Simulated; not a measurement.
## Single-point calculation, with input and output: NaH

- system: NaH (P6₃/mmc, 4 atoms in the cell)
- method: independent-particle optics of r2SCAN bands, plane waves, PAW, no spin polarisation

The structure was built on a prototype by a generator. The geometry comes from this level: r2SCAN. Figures and captions count atoms from 1; the log counts them from 0 in places.

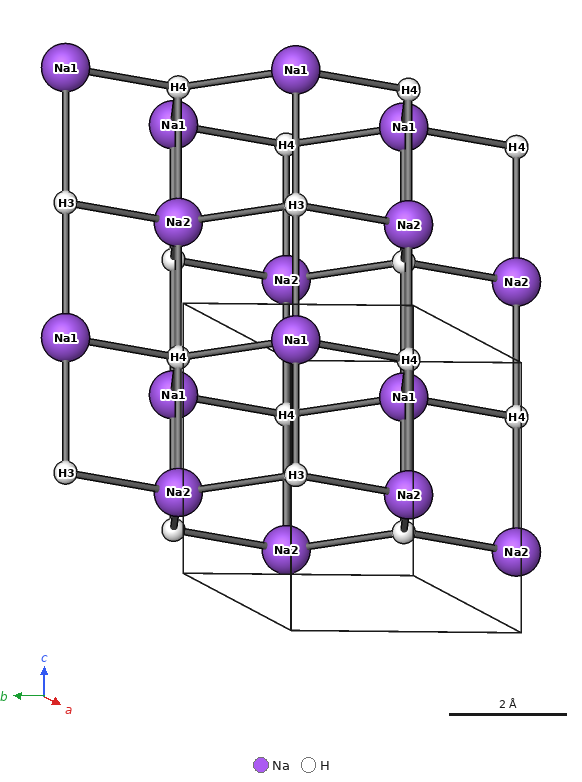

**Figure 1.** The structure (ball-and-stick view of the cell of the calculation, repeated 2 × 2 × 2, seen at an oblique angle; atoms are numbered from 1 in the order of the input). An atom can appear more than once, as a periodic image. Near neighbours in the periodic cell (some may lie outside the picture): Na has 5 H at 2.28 to 2.41 Å; H has 5 Na at 2.28 to 2.41 Å.

### Input file
```yaml
crystal:
  lattice:
    - [3.953281548, 0.0, 0.0]
    - [-1.976640774, 3.4236422489, 0.0]
    - [0.0, 0.0, 4.8282923038]
  atoms:
    - { symbol: Na, position: [0.3333333333, 0.6666666667, -0.062499682] }
    - { symbol: Na, position: [0.6666666667, 0.3333333333, 0.437500318] }
    - { symbol: H, position: [0.3333333333, 0.6666666667, 0.437499682] }
    - { symbol: H, position: [0.6666666667, 0.3333333333, 0.937499682] }
kpoints:
  mp_grid: { grid: [6, 6, 4] }
hamiltonian:
  xc: r2scan
scf:
  occupations: { method: fixed }
output:
  optics:
    e_range: [0, 17]
    de: 0.05
    sigma: 0.1
    bands: { spectra_wanted_up_to: 17 }
```

Run on 4 threads of Arm Neoverse V2, 24 GiB of memory available, shared host.

Command:
```bash
dft run input.yaml --threads 4 --pin off --max-ram 3686MiB --backend cpu --events-out ev --progress --plain --runs-dir out
```

### The program's output
```
Warning: the atoms were moved onto the symmetric positions of the space group found under crystal.symmetry.tolerance 1.0e-5 (fractional; no operation is sought that the atoms, as they stand in a round, miss by more than twice it, and no atom is moved by as much as it), and the run uses the moved positions. Before a round's move an operation carried an atom to 3.07e-6 Å from where it should land, the largest such distance. Atom 0 (counting from 0) moved farthest, by 1.54e-6 Å; the longest move in fractions of the cell, of whichever atom, is 0.03 of the tolerance, in 1 round. To run the atoms as typed, lower crystal.symmetry.tolerance until the operations that they miss are no longer found, or set crystal.symmetry.detect: false (a key that needs symmetry detection or time reversal refuses this as the deck is read). The positions used, in the order of the run's atom list: position: [0.3333333333333333, 0.6666666666666666, -0.0625]; position: [0.6666666666666666, 0.3333333333333333, 0.4375]; position: [0.3333333333333333, 0.6666666666666666, 0.4375]; position: [0.6666666666666666, 0.3333333333333333, 0.9375]; The lattice was moved too: crystal.lattice keeps the space group found at crystal.symmetry.tolerance 1.0e-5 only nearly: the operation that it misses by the most changes a squared length by the fraction 9.98e-12. The run uses the lattice that is a stretch of the typed one, with no rotation, onto the one that keeps every operation to a double's rounding (on a very oblique basis the stretch itself rounds by more); the deck's lattice vector that moved farthest moved by 1.14e-11 Å. To run the lattice as typed, set crystal.symmetry.detect: false, as for the atoms. crystal.lattice made exact, in Å and degrees: [[3.9532815480113905, 0.0, 0.0], [-1.9766407740056953, 3.4236422488901352, 0.0], [0.0, 0.0, 4.8282923038]]. Pasted over the deck's crystal.lattice, beside positions in fractional coordinates, it runs the same cell (given as lengths and angles, that cell in the form's own orientation, a rigid turn of the misfit's size from the one run here, for which a checkpoint.post_process_only pass over this run's state can be refused: where this run relaxes nothing, give such a pass this deck's own crystal.lattice, as typed; behind a relaxation, as crystal.lattice, the state's own cell, identity.cell in its checkpoint.json), and a matrix so pasted ends this notice, except on a very skew basis of the lattice, where the rounding of the pasted numbers themselves can read as a misfit: the cell is then moved again, and that move is told again. The lattice as run is in this notice's lattice.as_run_ang field (Run.prep()["deck_notices"] in Python, the deck_notice line of an events file, deck_notices of dft run --dry-run=json, or deck_notices in record.json in the deck's checkpoint.write directory).
Engine: dft, aarch64-unknown-linux-gnu
Pseudopotentials: kind: paw
Pseudopotential: Na, paw, valence charge 9, recommended cutoff 500 eV (meta_gga), Na.paw
Pseudopotential: H, paw, valence charge 1, recommended cutoff 500 eV (meta_gga), H.paw
Functional definition: r2SCAN
  parameter k0 = 0.174
  parameter k1 = 0.065
  parameter a1 = 4.9479
  exchange = r2scan_x(k0 = k0, k1 = k1, a1 = a1)
  correlation = r2scan_c
Crystal: 4 atoms, lattice volume = 65.349 Å³
Basis set: ecut = 500 eV, 1607 PW (Γ), exchange–correlation on 120×120×144 points (64 copies of the dense FFT grid, shifted against one another)
Bands: 14, of which v1, the nominal top of the filled ones, is band 10 counted from 1 (9 counted from 0)
Symmetry: 24 space group operations
Space group: P63/mmc (ITA 194), of the structure as read, at distance tolerance 4.0e-5 Å
k-points: 21 of 144
Non-local potential: Na, projectors of the file, l = 0: 3, l = 1: 2, l = 2: 1
Non-local potential: H, projectors of the file, l = 0: 2, l = 1: 1
PAW form: soft (Blöchl's): semilocal exchange-correlation on the pseudo side does not see the compensation charge
PAW frozen core: Na, regenerated for the run's functional (the file was generated under x = pbe(κ = 0.804, μ = 0.2195149727645171), c = pbe(β = 0.06672455060314922))
PAW one-centre angular grid: Na, 302 points (default); XC on 339 of its mesh's 2595 points in the sphere
PAW one-centre angular grid: H, 302 points (default); XC on 160 Gauss nodes
Initial density: superposition of atomic densities (neutral atoms: chi_scale 0, normalization atom), corrected by the library's trained network
Initial wavefunctions: pseudopotential atomic-orbital guess
Functional: x = r2scan, c = r2scan; τ floored in thin density (d = 2e-4 eV/Å³)
SCF iter   1: F=—  HF=-3010.135326 eV  |F-HF|=—  |Δ(HF+E_count)|=         —  Δρ=7.61e-3  dr2=2.01e-2  dr2_τ=1.86e-3  ethr=1.77e-3  ⟨swp⟩=3.5  Hψ=1230  notcnv=0  defer=33
preconditioner: auto → none  [insulator: Δε(μ)=3.675 eV  Ē_g=8.380 eV  n_scr=8 (ndim 8)  ℏωp=9.2 eV  f_vac=0.120  ε∞_Penn≈2.2]
SCF iter   2: F=—  HF=-3010.125220 eV  |F-HF|=—  |Δ(HF+E_count)|=   1.01e-2  Δρ=1.72e-3  dr2=1.55e-3  dr2_τ=3.99e-4  ethr=1.00e-4  ⟨swp⟩=2.2  Hψ=726  notcnv=0  defer=37
SCF iter   3: F=—  HF=-3010.125825 eV  |F-HF|=—  |Δ(HF+E_count)|=   6.06e-4  Δρ=4.35e-4  dr2=5.42e-5  dr2_τ=1.09e-5  ethr=7.75e-6  ⟨swp⟩=3.0  Hψ=548  notcnv=0  defer=40
SCF iter   4: F=—  HF=-3010.125930 eV  |F-HF|=—  |Δ(HF+E_count)|=   1.05e-4  Δρ=1.26e-4  dr2=3.46e-6  dr2_τ=9.66e-7  ethr=2.71e-7  ⟨swp⟩=3.0  Hψ=545  notcnv=0  defer=40
SCF iter   5: F=—  HF=-3010.125953 eV  |F-HF|=—  |Δ(HF+E_count)|=   2.23e-5  Δρ=7.37e-6  dr2=2.46e-8  dr2_τ=6.65e-10  ethr=1.73e-8  ⟨swp⟩=2.0  Hψ=504  notcnv=0
SCF iter   6: F=—  HF=-3010.125943 eV  |F-HF|=—  |Δ(HF+E_count)|=   9.85e-6  Δρ=6.24e-7  dr2=1.11e-10  dr2_τ=1.64e-11  ethr=1.23e-10  ⟨swp⟩=3.0  Hψ=507  notcnv=0
SCF iter   7: F=-3010.125943 eV  HF=-3010.125943 eV  |F-HF|=4.55e-13  |Δ(HF+E_count)|=  3.85e-10  Δρ=5.26e-8  dr2=1.10e-12  dr2_τ=1.60e-13  ethr=1.00e-12  ⟨swp⟩=4.0  Hψ=1006  notcnv=0
SCF 1 converged in 7 iterations: F = -3010.125943 eV  dr2 = 1.10e-12
  greatest PAW one-centre occupation: 1.000 electrons in one spin orbital (limit 2), on the Na atom at site 1 (counted from 0), in its partial waves of l = 0
```

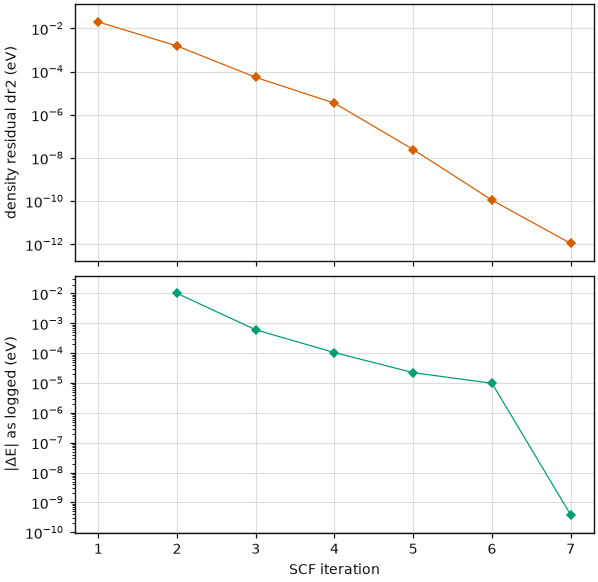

**Figure 2.** Convergence of the self-consistent field: density residual dr2 and size of the energy change against the SCF iteration. The residual falls at every step.

```
NSCF: frozen V_eff on 21 k-points
Optics k sum: 0 of 21 k-points
Optics k sum: 2 of 21 k-points
Optics k sum: 3 of 21 k-points
Optics k sum: 4 of 21 k-points
Optics k sum: 5 of 21 k-points
Optics k sum: 6 of 21 k-points
Optics k sum: 7 of 21 k-points
Optics k sum: 8 of 21 k-points
Optics k sum: 9 of 21 k-points
Optics k sum: 10 of 21 k-points
Optics k sum: 11 of 21 k-points
Optics k sum: 12 of 21 k-points
Optics k sum: 13 of 21 k-points
Optics k sum: 14 of 21 k-points
Optics k sum: 15 of 21 k-points
Optics k sum: 16 of 21 k-points
Optics k sum: 17 of 21 k-points
Optics k sum: 18 of 21 k-points
Optics k sum: 19 of 21 k-points
Optics k sum: 20 of 21 k-points
Optics k sum: 21 of 21 k-points
Optics k sum: 0 of 21 k-points
Optics k sum: 2 of 21 k-points
Optics k sum: 3 of 21 k-points
Optics k sum: 4 of 21 k-points
Optics k sum: 5 of 21 k-points
Optics k sum: 6 of 21 k-points
Optics k sum: 7 of 21 k-points
Optics k sum: 8 of 21 k-points
Optics k sum: 9 of 21 k-points
Optics k sum: 10 of 21 k-points
Optics k sum: 11 of 21 k-points
Optics k sum: 12 of 21 k-points
Optics k sum: 13 of 21 k-points
Optics k sum: 14 of 21 k-points
Optics k sum: 15 of 21 k-points
Optics k sum: 16 of 21 k-points
Optics k sum: 17 of 21 k-points
Optics k sum: 18 of 21 k-points
Optics k sum: 19 of 21 k-points
Optics k sum: 20 of 21 k-points
Optics k sum: 21 of 21 k-points
output.optics: what the bands over the 33 summed would add to eps1, eps2 and the energy-loss function is held between a lower and an upper bound (6 Lanczos steps). eps1, eps2 and their loss function (loss_summed_bands) are given on every row as the summed bands alone make them. Along an axis, on a row where the two bounds hold the loss function to about 1 % of the greater of itself and 0.5 % of |1/eps|, its cell (loss_completed) is given, with the completed eps1 and eps2 that it is formed of (a cell that is left empty reads nan in the table and null in the record). The two bounds hold it so along every axis on all 341 rows up to 17.000 eV. The run works to bound the rows up to 17.000 eV and no higher ones: a peak of the loss function over that energy may be left empty with no warning. To have the run work for it, set output.optics.bands.spectra_wanted_up_to to a higher energy. perfect_screening_sum, loss_f_sum_n_eff and, beside carriers, perfect_screening_limit are those of loss_summed_bands: over the bounded function the two sums would run over rows that are not all bounded, and lack what the bands left out lay past the top of the energy grid. Bounded is said of the bands left out alone, which are those that the basis at basis.ecutwfc holds: it says nothing of that cutoff, of the k-point mesh, of what the sum inside its cells errs by (eps2_relative_error), of the factors of all_electron_strengths, nor of how far the SCF is converged. The bands left out are taken at the k-points, and what their mean over the points' cells stands off that by is in neither bound: the run's estimate of it, which the test of a row counts in, is 0.08 % of |eps| at the most among the values given; where the mean stood off by over 0.5 % the points' spread read 0.1 to 3 times that
SCF converged after 7 iterations
Free energy (F): -3010.125943 eV
Harris-Foulkes:  -3010.125943 eV  (|F-HF|=4.55e-13)
Internal energy: -3010.125943 eV  (E = F + TS)
E sigma→0 (E₀):  -3010.125943 eV
Fermi energy:    -0.061909 eV
--- Per-component energies (eV) ---
  E_band       = -491.573919
  E_kinetic    = 268.706763
  E_local      = -2805.329148  (includes V_loc(G=0)·N_el)
  E_nonlocal   = 234.807753
  E_hartree    = 1020.872335
  E_xc         = -91.739435
  E_vxc        = -135.414742  (∫ρ·V_xc dr)
  E_paw        = -536.350628  (= ΣΔE_a)
  E_vpaw       = -106.792292  (= ΣTr[D̂ρ^β])
  E_aug_tail   = -0.000832  (compensation charges beyond the density's cutoff)
  E_vtau       = 10.703905  (kinetic-family band-sum trace: ∫τ·v_τ [+ j·A + Jᵃ·Aᵃ] dr)
  E_ewald      = -1101.040216
  E_core_change = -0.052535  (= ΣΔE_core)
  E_smearing   = -0.000000  (= −TS)
  E_closure    = 0.000000  (closes the sum)
  Σ components = -3010.125943   (vs F -3010.125943, Δ=0.00e0)
--- Band table (eV; the first three rows and the last of 21) ---
  k-point 0: bands = ["-52.6046", "-52.5958", "-23.0600", "-23.0224", "-23.0224", "-22.9957", "-22.9957", "-22.9778", "-3.3878", "-0.0724", "5.3317", "8.4656", "10.9459", "10.9459"]
  k-point 1: bands = ["-52.6033", "-52.5971", "-23.0492", "-23.0185", "-23.0185", "-22.9996", "-22.9996", "-22.9911", "-3.0334", "-0.7845", "6.0830", "8.2857", "11.1822", "11.1822"]
  k-point 2: bands = ["-52.6002", "-52.6002", "-23.0214", "-23.0214", "-23.0090", "-23.0090", "-23.0090", "-23.0090", "-2.0571", "-2.0571", "7.4375", "7.4375", "11.6145", "11.6145"]
  k-point 20: bands = ["-52.5996", "-52.5996", "-23.0578", "-23.0578", "-23.0200", "-23.0200", "-22.9847", "-22.9847", "-0.7347", "-0.7347", "5.1471", "5.1471", "5.8696", "5.8696"]
```

### File optics_head.txt
```
# E[eV]	eps2_xx	eps2_yy	eps2_zz	eps2_xy	eps2_xz	eps2_yz	eps1_xx	eps1_yy	eps1_zz	eps1_xy	eps1_xz	eps1_yz	loss_summed_bands_xx	loss_summed_bands_yy	loss_summed_bands_zz	eps1_completed_xx	eps1_completed_yy	eps1_completed_zz	eps2_completed_xx	eps2_completed_yy	eps2_completed_zz	loss_completed_xx	loss_co
# format = dft-optics/6
# eps_inf(xx yy zz) = 2.614943 2.614943 2.597020
# eps_inf_bands = all
# eps_inf_summed_bands(xx yy zz) = 2.577841 2.577841 2.559808
# eps_inf_completed(xx yy zz) = 2.614943 2.614943 2.597020
# k_sum = mesh_cells
# eps2_relative_error = 0.0015
# eps_inf_relative_error = 0.0040
# f_sum_n_eff(xx yy zz) = 6.692638 6.692638 6.714198 of n_electrons = 20.000000
# f_sum_n_eff_momentum_only(xx yy zz) = 4.604155 4.604155 4.614033
# loss_f_sum_n_eff(xx yy zz) = 6.692991 6.692991 6.714392
# perfect_screening_sum(xx yy zz) = 0.612078 0.612078 0.609346
# perfect_screening_sum_on_rows(xx yy zz) = 0.612078 0.612078 0.609346
# the maxima of the summed bands' own loss function (the loss_summed_bands columns) are measured between the rows too: peak_sampling_summed_bands says what part of their heights the rows count for, and missed_extrema_summed_bands lists those of which they count for under four fifths, the half width
# peak_sampling_summed_bands_xx(least_part_sampled least_sampled_at_ev n_extrema n_missed) = 9.962830e-1 4.8822972628134185 8 0
# peak_sampling_summed_bands_yy(least_part_sampled least_sampled_at_ev n_extrema n_missed) = 9.962830e-1 4.882297262813422 8 0
# peak_sampling_summed_bands_zz(least_part_sampled least_sampled_at_ev n_extrema n_missed) = 9.986018e-1 16.56627502263043 6 0
# peak_sampling_completed and missed_extrema_completed say the same of the loss function that is bounded in the bands left out (the loss_completed columns), of its maxima between two points that are bounded alone
# peak_sampling_completed_xx(least_part_sampled least_sampled_at_ev n_extrema n_missed) = 9.961068e-1 4.881883065735692 8 0
# peak_sampling_completed_yy(least_part_sampled least_sampled_at_ev n_extrema n_missed) = 9.961068e-1 4.8818830657356935 8 0
# peak_sampling_completed_zz(least_part_sampled least_sampled_at_ev n_extrema n_missed) = 9.987921e-1 16.56511665974712 6 0
# n_bands = 33
# n_bands_set_by = photon_energy
# the loss_summed_bands columns' heights are not shown to be converged in n_bands (drawn for output.optics.bands)
# valid_up_to_ev = 25.530265
# least_direct_gap_ev = 4.576207e0 at k(fractional) = 0.333333 0.333333 0.000000, k_point = 18, channel = 0, bands = 9 10 (counted from 0)
# evaluated_top_ev = 86.950000
# all_electron_strengths = true
# band_completion = completed
# the eps1, eps2 and loss_summed_bands columns, and eps_inf_summed_bands or eps1_interband_at_0, are the summed bands' own on every row. eps_inf is eps_inf_completed where that is given along all three axes. loss_summed_bands is the loss function of that eps1 and eps2 (beside carriers the total's).
# response = whole
# tolerance = 0.01
# method = lanczos_chains
# lanczos_steps = 6
# chains_run = together
# ended_by = wanted_rows_settled
# boundable_up_to_ev = 25.530265
# wanted_up_to_ev = 17.000000
# the run works to bound the rows up to wanted_up_to_ev and no higher ones, so that a peak of the completed columns over that energy may read nan with no warning: a higher spectra_wanted_up_to under output.optics.bands (a deck at auto types it in the place of auto) has the run work for it too
# change_inside_cells = 0.0008 (estimated)
# the bands left out are taken at the k-points, and what their mean over the points' cells stands off that by is in neither bound: this much, as a part of |eps| at the most among the values given, which the test of a row counts in (under method = linear_solves it holds an estimate of how far a sum a
# bound_at_0(xx yy zz) = bounded bounded bounded
# rows_by_bound_xx(bounded bounds_too_wide limited_by_band_error limited_by_mesh_spread above_boundable_range not_finite) = 341 0 0 0 0 0
# rows_by_bound_yy(bounded bounds_too_wide limited_by_band_error limited_by_mesh_spread above_boundable_range not_finite) = 341 0 0 0 0 0
# rows_by_bound_zz(bounded bounds_too_wide limited_by_band_error limited_by_mesh_spread above_boundable_range not_finite) = 341 0 0 0 0 0
# bounded_ranges_ev_xx = 0.000000-17.000000
# bounded_ranges_ev_yy = 0.000000-17.000000
# bounded_ranges_ev_zz = 0.000000-17.000000
```

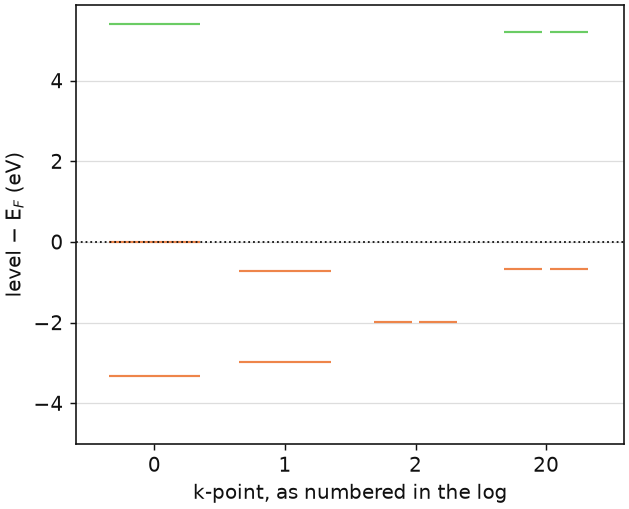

**Figure 3.** Kohn–Sham levels near the Fermi level (dotted) at the few k-points that the log prints; levels within 0.02 eV of each other stand side by side. Among these points the highest filled and lowest empty levels are 5.22 eV apart; the gap on the full mesh, 3.67 eV, has an edge at a point that isn't printed.

### Summary

```json
{"quantity": "outcome", "value": "converged"}
{"quantity": "space group (tolerance 0.01 Å)", "value": "P6₃/mmc (194)"}
{"quantity": "electrons treated", "value": "20"}
{"quantity": "free energy", "value": "−3010.1259 eV"}
{"quantity": "Fermi energy", "value": "−0.062 eV"}
{"quantity": "gap on the k-point mesh", "value": "3.67 eV"}
{"quantity": "wall time", "value": "10 s (CPU time 38 s)"}
{"quantity": "peak memory", "value": "0.73 GiB"}
```

### Remarks

Warnings of the run: the structure was made exactly symmetric.
